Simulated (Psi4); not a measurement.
## P2H4: single-point calculation

- system: P2H4
- method: MP2/aug-cc-pVDZ, RHF (Psi4 1.11)

A bond length was changed on purpose from its optimised value.

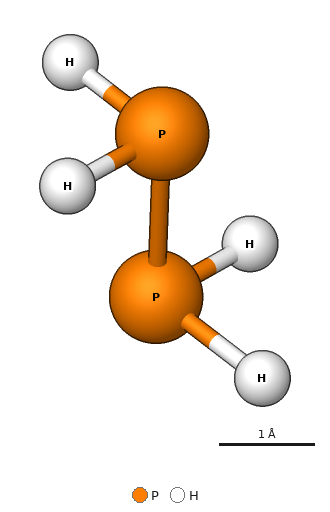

Figure 1. The input geometry (ball-and-stick view, seen at an oblique angle). Bond lengths as drawn: H–P 1.42 to 1.64 Å and P–P 2.23 Å.

## The input (calc.py)
```python
import psi4

psi4.set_memory(1600000000)
psi4.set_num_threads(1)
psi4.set_output_file('psi4.out', False)

geom = psi4.geometry("""
P      0.505674    -0.997187     0.069583
P     -0.224626     1.100713     0.229983
H     -0.356426    -1.469987     1.096883
H     -0.572100    -1.392900    -1.094900
H      0.643374     1.576213    -0.791017
H      0.706974     1.441213     1.248883
symmetry c1
no_reorient
no_com
""")

psi4.set_options({
    'reference': 'rhf',
    'puream': True,
    'e_convergence': 1e-09,
    'd_convergence': 1e-08,
    'scf_type': 'pk',
    'num_frozen_docc': 10,
    'mp2_type': 'conv',
})

e_tot, wfn = psi4.energy('mp2/aug-cc-pVDZ', molecule=geom, return_wfn=True)
print(f'mp2/aug-cc-pVDZ energy: {e_tot:.10f} Eh')
```

Run on 1 thread of AMD EPYC (Zen 3), 192 GiB of memory available, shared host.

Command:
```bash
python calc.py
```

## Log
```
Psi4 1.11 release

   => Loading Basis Set <=

    Name: AUG-CC-PVDZ
    Role: ORBITAL
    Keyword: BASIS

         ---------------------------------------------------------
                                   SCF
                              RHF Reference
                        1 Threads,   1525 MiB Core
         ---------------------------------------------------------

  ==> Geometry <==

    Molecular point group: c1
    Full point group: C1

    Geometry (in Angstrom), charge = 0, multiplicity = 1:

       Center              X                  Y                   Z               Mass
    ------------   -----------------  -----------------  -----------------  -----------------
         P            0.505674000000    -0.997187000000     0.069583000000    30.973761998420
         P           -0.224626000000     1.100713000000     0.229983000000    30.973761998420
         H           -0.356426000000    -1.469987000000     1.096883000000     1.007825032230
         H           -0.572100000000    -1.392900000000    -1.094900000000     1.007825032230
         H            0.643374000000     1.576213000000    -0.791017000000     1.007825032230
         H            0.706974000000     1.441213000000     1.248883000000     1.007825032230

  Running in c1 symmetry.

  Rotational constants: A =      1.49219  B =      0.19396  C =      0.18637 [cm^-1]
  Rotational constants: A =  44734.82657  B =   5814.79059  C =   5587.34443 [MHz]
  Nuclear repulsion =   87.728825420751221

  Charge       = 0
  Multiplicity = 1
  Electrons    = 34
  Nalpha       = 17
  Nbeta        = 17

  ==> Algorithm <==

  SCF Algorithm Type is PK.
  DIIS enabled.
  MOM disabled.
  Fractional occupation disabled.
  Guess Type is SAD.
  Energy threshold   = 1.00e-09
  Density threshold  = 1.00e-08
  Integral threshold = 1.00e-12

  ==> Primary Basis <==

  Basis Set: AUG-CC-PVDZ
    Blend: AUG-CC-PVDZ
    Number of shells: 42
    Number of basis functions: 90
    Number of Cartesian functions: 94
    Spherical Harmonics?: true
    Max angular momentum: 2

  ==> Integral Setup <==

  Using in-core PK algorithm.
   Calculation information:
      Number of atoms:                   6
      Number of AO shells:              42
      Number of primitives:            134
      Number of atomic orbitals:        94
      Number of basis functions:        90

      Integral cutoff                 1.00e-12
      Number of threads:                 1

  Performing in-core PK
  Using 16773120 doubles for integral storage.
  We computed 408084 shell quartets total.
  Whereas there are 408156 unique shell quartets.

  ==> DiskJK: Disk-Based J/K Matrices <==

    J tasked:                  Yes
    K tasked:                  Yes
    wK tasked:                  No
    Memory [MiB]:             1144
    Schwarz Cutoff:          1E-12

  Minimum eigenvalue in the overlap matrix is 3.6965421921E-04.
  Reciprocal condition number of the overlap matrix is 4.5126195309E-05.
    Using symmetric orthogonalization.

  ==> Pre-Iterations <==

  SCF Guess: Superposition of Atomic Densities via on-the-fly atomic UHF (no occupation information).

   -------------------------
    Irrep   Nso     Nmo
   -------------------------
     A         90      90
   -------------------------
    Total      90      90
   -------------------------

  ==> Iterations <==

                        Total Energy        Delta E     RMS |[F,P]|

   @RHF iter SAD:  -683.27668222123668   -6.83277e+02   0.00000e+00
   @RHF iter   1:  -683.73790010816504   -4.61218e-01   2.07152e-03 ADIIS/DIIS
   @RHF iter   2:  -683.77759604771836   -3.96959e-02   6.47589e-04 ADIIS/DIIS
   @RHF iter   3:  -683.78185698508344   -4.26094e-03   2.30360e-04 ADIIS/DIIS
   @RHF iter   4:  -683.78268457889737   -8.27594e-04   5.24823e-05 DIIS
   @RHF iter   5:  -683.78272521728331   -4.06384e-05   1.26948e-05 DIIS
   @RHF iter   6:  -683.78272802916240   -2.81188e-06   2.42857e-06 DIIS
   @RHF iter   7:  -683.78272812957266   -1.00410e-07   7.45569e-07 DIIS
   @RHF iter   8:  -683.78272813667741   -7.10475e-09   1.97432e-07 DIIS
   @RHF iter   9:  -683.78272813742740   -7.49992e-10   5.85026e-08 DIIS
   @RHF iter  10:  -683.78272813750402   -7.66249e-11   1.54823e-08 DIIS
   @RHF iter  11:  -683.78272813750937   -5.34328e-12   3.23791e-09 DIIS
  Energy and wave function converged.

  ==> Post-Iterations <==

    Orbital Energies [Eh]
    ---------------------

    Doubly Occupied:

       1A    -79.977051     2A    -79.963176     3A     -7.513788
       4A     -7.503634     5A     -5.407195     6A     -5.406893
       7A     -5.405622     8A     -5.397122     9A     -5.397060
      10A     -5.395708    11A     -0.902955    12A     -0.769109
      13A     -0.544289    14A     -0.485101    15A     -0.453771
      16A     -0.446228    17A     -0.342662

    Virtual:

      18A      0.034535    19A      0.045804    20A      0.059523
      21A      0.074436    22A      0.076853    23A      0.096540
      24A      0.101694    25A      0.118522    26A      0.122186
      27A      0.128892    28A      0.157061    29A      0.174624
      30A      0.177581    31A      0.192875    32A      0.201278
      33A      0.218589    34A      0.273111    35A      0.277150
      36A      0.305891    37A      0.311436    38A      0.337906
      39A      0.393567    40A      0.398278    41A      0.404653
      42A      0.447195    43A      0.454149    44A      0.456879
      45A      0.460293    46A      0.469853    47A      0.471938
      48A      0.497516    49A      0.512053    50A      0.528081
      51A      0.536580    52A      0.548033    53A      0.577031
      54A      0.591206    55A      0.619387    56A      0.648864
      57A      0.797138    58A      0.811331    59A      0.824069
      60A      0.868937    61A      0.895744    62A      0.911068
      63A      0.941563    64A      0.959827    65A      0.963386
      66A      0.981839    67A      0.995502    68A      1.024051
      69A      1.031537    70A      1.082234    71A      1.134601
      72A      1.174989    73A      1.223594    74A      1.275354
      75A      1.290368    76A      1.317541    77A      1.493437
      78A      1.577000    79A      1.798015    80A      1.838374
      81A      1.866061    82A      1.949946    83A      1.968818
      84A      1.978323    85A      2.029826    86A      2.056717
      87A      2.181807    88A      2.320824    89A      2.347797
      90A      2.350531

    Final Occupation by Irrep:
              A
    DOCC [    17 ]
    NA   [    17 ]
    NB   [    17 ]

  @RHF Final Energy:  -683.78272813750937

   => Energetics <=

    Nuclear Repulsion Energy =             87.7288254207512210
    One-Electron Energy =               -1120.4003770411718506
    Two-Electron Energy =                 348.8888234829112207
    Total Energy =                       -683.7827281375093662

Computation Completed

Properties will be evaluated at   0.000000,   0.000000,   0.000000 [a0]

Properties computed using the SCF density matrix

 Multipole Moments:

 ------------------------------------------------------------------------------------
     Multipole            Electronic (a.u.)      Nuclear  (a.u.)        Total (a.u.)
 ------------------------------------------------------------------------------------

 L = 1.  Multiply by 2.5417464519 to convert [e a0] to [Debye]
 Dipole X            :         -8.7050657            8.7636843            0.0586186
 Dipole Y            :         -3.1763578            3.2265732            0.0502154
 Dipole Z            :         -9.2689877            9.3604541            0.0914665
 Magnitude           :                                                    0.1196822

 ------------------------------------------------------------------------------------

	total time  =          5 seconds =       0.08 minutes
 MINTS: Wrapper to libmints.

   Calculation information:
      Number of threads:                 1
      Number of atoms:                   6
      Number of AO shells:              42
      Number of SO shells:              42
      Number of primitives:            134
      Number of atomic orbitals:        94
      Number of basis functions:        90

      Number of irreps:                  1
      Integral cutoff                 1.00e-12
      Number of functions per irrep: [  90 ]

 OEINTS: Overlap, kinetic, potential, dipole, and quadrupole integrals
         stored in file 35.

      Computing two-electron integrals...done
      Computed 8254956 non-zero two-electron integrals.
        Stored in file 33.

  Module OCC Options:
  ----------------------------------------------------------------------------
  ACTIVE                        => (empty)
  BASIS_RELATIVISTIC            => (empty)
  BENCH                         => (empty)
  CACHELEVEL                    => (empty)
  CCL_ENERGY                    => (empty)
  CC_MAXITER                    => (empty)
  CC_TYPE                       => (empty)
  CEPA_OS_SCALE                 => (empty)
  CEPA_SOS_SCALE                => (empty)
  CEPA_SS_SCALE                 => (empty)
  CEPA_TYPE                     => (empty)
  CI_TYPE                       => (empty)
  CUBEPROP_BASIS_FUNCTIONS      => (empty)
  CUBEPROP_FILEPATH             => (empty)
  CUBEPROP_ISOCONTOUR_THRESHOLD => (empty)
  CUBEPROP_ORBITALS             => (empty)
  CUBEPROP_TASKS                => (empty)
  CUBIC_BASIS_TOLERANCE         => (empty)
  CUBIC_BLOCK_MAX_POINTS        => (empty)
  CUBIC_GRID_OVERAGE            => (empty)
  CUBIC_GRID_SPACING            => (empty)
  CUTOFF                        => (empty)
  DDX                           => (empty)
  DEBUG                         => (empty)
  DERTYPE                       => (empty)
  DF_BASIS_CC                   => (empty)
  DIE_IF_NOT_CONVERGED          => (empty)
  DIIS_MAX_VECS                 => (empty)
  DIIS_MIN_VECS                 => (empty)
  DKH_ORDER                     => (empty)
  DOCC                          => (empty)
  DO_DIIS                       => (empty)
  DO_LEVEL_SHIFT                => (empty)
  DO_SCS                        => (empty)
  DO_SOS                        => (empty)
  E3_SCALE                      => (empty)
  EA_POLES                      => (empty)
  EKT_EA                        => (empty)
  EKT_IP                        => (empty)
  EP_EA_POLES                   => (empty)
  EP_IP_POLES                   => (empty)
  EP_MAXITER                    => (empty)
  EXTERNAL_POTENTIAL_SYMMETRY   => (empty)
  E_CONVERGENCE                 => 1e-09           !
  FREEZE_CORE                   => (empty)
  FREEZE_CORE_POLICY            => (empty)
  FROZEN_DOCC                   => (empty)
  FROZEN_UOCC                   => (empty)
  INTEGRAL_PACKAGE              => (empty)
  IP_POLES                      => (empty)
  LEVEL_SHIFT                   => (empty)
  LITERAL_CFOUR                 => (empty)
  LS_THC_BASIS_TOLERANCE        => (empty)
  LS_THC_DF                     => (empty)
  LS_THC_PRUNING_SCHEME         => (empty)
  LS_THC_RADIAL_POINTS          => (empty)
  LS_THC_SPHERICAL_POINTS       => (empty)
  LS_THC_S_EPSILON              => (empty)
  LS_THC_WEIGHTS_TOLERANCE      => (empty)
  MAT_NUM_COLUMN_PRINT          => (empty)
  MAX_MOGRAD_CONVERGENCE        => (empty)
  MAX_RADIAL_MOMENT             => (empty)
  MBIS_D_CONVERGENCE            => (empty)
  MBIS_MAXITER                  => (empty)
  MBIS_PRUNING_SCHEME           => (empty)
  MBIS_RADIAL_POINTS            => (empty)
  MBIS_SPHERICAL_POINTS         => (empty)
  MOGRAD_DAMPING                => (empty)
  MOLDEN_WITH_VIRTUAL           => (empty)
  MO_MAXITER                    => (empty)
  MO_READ                       => (empty)
  MO_STEP_MAX                   => (empty)
  MO_WRITE                      => (empty)
  MP2_OS_SCALE                  => (empty)
  MP2_SOS_SCALE                 => (empty)
  MP2_SOS_SCALE2                => (empty)
  MP2_SS_SCALE                  => (empty)
  MP2_TYPE                      => CONV            !
  MP_TYPE                       => (empty)
  NAT_ORBS                      => (empty)
  NUM_FROZEN_DOCC               => 10              !
  NUM_FROZEN_UOCC               => (empty)
  NUM_GPUS                      => (empty)
  OCC_ORBS_PRINT                => (empty)
  OEPROP                        => (empty)
  OPT_METHOD                    => (empty)
  ORBITAL_OPTIMIZER_PACKAGE     => (empty)
  ORB_OPT                       => FALSE           !
  ORB_RESP_SOLVER               => (empty)
  ORTH_TYPE                     => (empty)
  OS_SCALE                      => (empty)
  PARENT_SYMMETRY               => (empty)
  PCG_BETA_TYPE                 => (empty)
  PCG_CONVERGENCE               => (empty)
  PCG_MAXITER                   => (empty)
  PCM                           => (empty)
  PE                            => (empty)
  PRINT                         => (empty)
  PRINT_NOONS                   => (empty)
  PROPERTIES                    => (empty)
  PROPERTIES_ORIGIN             => (empty)
  PUREAM                        => TRUE            !
  QC_MODULE                     => (empty)
  RAS1                          => (empty)
  RAS2                          => (empty)
  RAS3                          => (empty)
  RAS4                          => (empty)
  RELATIVISTIC                  => (empty)
  RELAXED                       => (empty)
  REMP_A                        => (empty)
  RESTRICTED_DOCC               => (empty)
  RESTRICTED_UOCC               => (empty)
  RMS_MOGRAD_CONVERGENCE        => (empty)
  R_CONVERGENCE                 => (empty)
  SCF_TYPE                      => PK              !
  SCREENING                     => (empty)
  SCS_TYPE                      => (empty)
  SOCC                          => (empty)
  SOS_TYPE                      => (empty)
  SPIN_SCALE_TYPE               => NONE            !
  SS_SCALE                      => (empty)
  SYMMETRIZE                    => (empty)
  TPDM_ABCD_TYPE                => (empty)
  WFN                           => (empty)
  WFN_TYPE                      => OMP2            !
  WRITER_FILE_LABEL             => (empty)
  ZORA_BASIS_TOLERANCE          => (empty)
  ZORA_NR_DEBUG                 => (empty)
  ZORA_PRUNING_SCHEME           => (empty)
  ZORA_RADIAL_POINTS            => (empty)
  ZORA_SPHERICAL_POINTS         => (empty)

 ==============================================================================
 ==============================================================================
 ==============================================================================

                             MP2

 ==============================================================================
 ==============================================================================
 ==============================================================================

	MO spaces per irreps...

	IRREP   FC    OCC   VIR  FV
	==============================
	   A    10     7    73    0
	==============================

	Memory is   1600 MB
	Cost of iabc is     48 MB
	Cost of abcd is    216 MB
	Switching to the incore algorithm for iabc..
	Switching to the incore algorithm for abcd..

	Computing MP2 energy using SCF MOs (Canonical MP2)...
	==============================================================================
	Nuclear Repulsion Energy (a.u.)    :    87.72882542075122
	SCF Energy (a.u.)                  :  -683.78272813750937
	REF Energy (a.u.)                  :  -683.78272813750937
	Alpha-Alpha Contribution (a.u.)    :    -0.02655010401085
	Alpha-Beta Contribution (a.u.)     :    -0.21439576819893
	Beta-Beta Contribution (a.u.)      :    -0.02655010401085
	Scaled_SS Correlation Energy (a.u.):    -0.01770006934057
	Scaled_OS Correlation Energy (a.u.):    -0.25727492183871
	SCS-MP2 Total Energy (a.u.)        :  -684.05770312868879
	SOS-MP2 Total Energy (a.u.)        :  -684.04000305934812
	SCSN-MP2 Total Energy (a.u.)       :  -683.87618450362766
	SCS-MP2-VDW Total Energy (a.u.)    :  -684.08370482481473
	SOS-PI-MP2 Total Energy (a.u.)     :  -684.08288221298790
	MP2 Correlation Energy (a.u.)      :    -0.26749597622062
	MP2 Total Energy (a.u.)            :  -684.05022411373000
	==============================================================================

	total time  =          1 seconds =       0.02 minutes
```

## Standard output
```
mp2/aug-cc-pVDZ energy: -684.0502241137 Eh
```

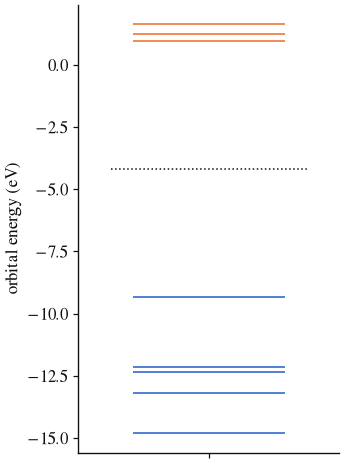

Figure 2. Orbital energies near the frontier (SCF reference); the dotted line parts filled from empty levels, and levels within 0.02 eV of each other stand side by side. Highest filled −9.32 eV, lowest empty 0.94 eV, 10.26 eV apart.

## Key numbers

- outcome: converged
- total energy: −684.050224 hartree
- SCF energy: −683.782728 hartree
- MP2 energy: −684.050224 hartree
- correlation energy: −0.267496 hartree
- basis functions: 90
- HOMO of the SCF reference: −9.32 eV
- LUMO of the SCF reference: 0.94 eV
- wall time: 11 s
- peak memory: 0.44 GiB
